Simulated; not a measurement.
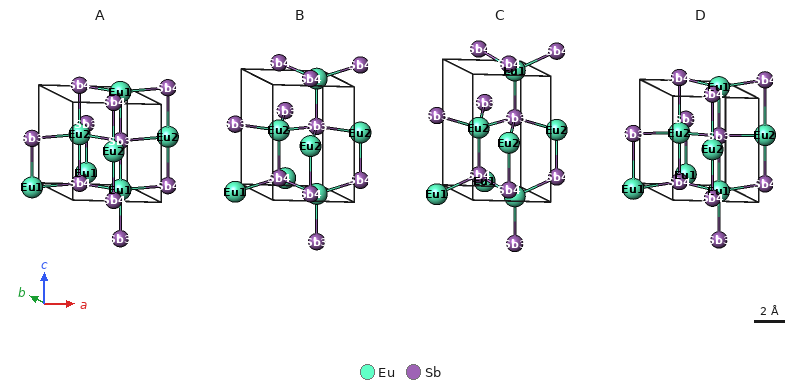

4 geometries from one relaxation of solid EuSb (built on the wurtzite type) (coarse preliminary run), in shuffled order. The picture is a ball-and-stick view of the cell of the calculation, seen slightly off an axis.

Case: volume 51.941 Å^3/atom.

Theory: DFT PBE+U, scalar-relativistic, plane waves, PAW. (plane-wave cutoff 420 eV; k-point mesh 4 × 4 × 4; occupations gaussian; smearing width 0.05 eV; U Eu 6.0 eV; collinear spin; cell relaxed at fixed volume; force threshold 0.01 eV/Å; at most 40 steps)

> Order the frames from highest to lowest energy.

C, B, D, A. They are steps 0, 5, 7, 12, at +0.824 eV per cell of the calculation, +0.667 eV per cell of the calculation, +0.184 eV per cell of the calculation relative to the last. The largest moves relative to the cell, 0.42 Å, are those of Eu1, Eu2, Sb3 and Sb4. Sb4 goes along −c. Largest moves by element: Sb 0.42 Å, Eu 0.42 Å. The drawn cell changes at constant volume: a = b 5.271 → 5.976 Å (+13.4 %), c 8.633 → 6.717 Å (−22.2 %). Some distances before and after: Eu1–Sb3 5.398 → 3.359 Å, Eu1–Sb4 3.230 → 3.450 Å, Eu1–Sb3 (another image) 3.236 → 3.359 Å. New near contacts form, among them: Eu1–Sb3 (5.40 → 3.36 Å), Eu2–Sb4 (5.40 → 3.36 Å). Among the angles between lasting bonds that change: Sb3–Eu1–Sb4 109.6° → 90.0°, Eu1–Sb4–Eu2 109.6° → 90.0°, Eu1–Sb4–Eu1 109.4° → 120.0°. The space group (tolerance 0.01 Å) goes from P6_3mc (No. 186) to P6_3/mmc (No. 194). Over 10 accepted moves (12 points after the start) the energy falls by 0.824 eV per cell of the calculation. The largest force component goes from 0.013 to 0.00013 eV/Å. The pressure goes from 0.01 to −2.13 GPa. The SCF was repeated twice at an unchanged geometry on a basis and grid sized afresh for the cell, which shifted the energy by 14.4 meV per cell of the calculation at most. Cost: 3.5 min on 2 threads of Arm Neoverse V2, with other jobs on the host, peak memory 0.67 GiB.
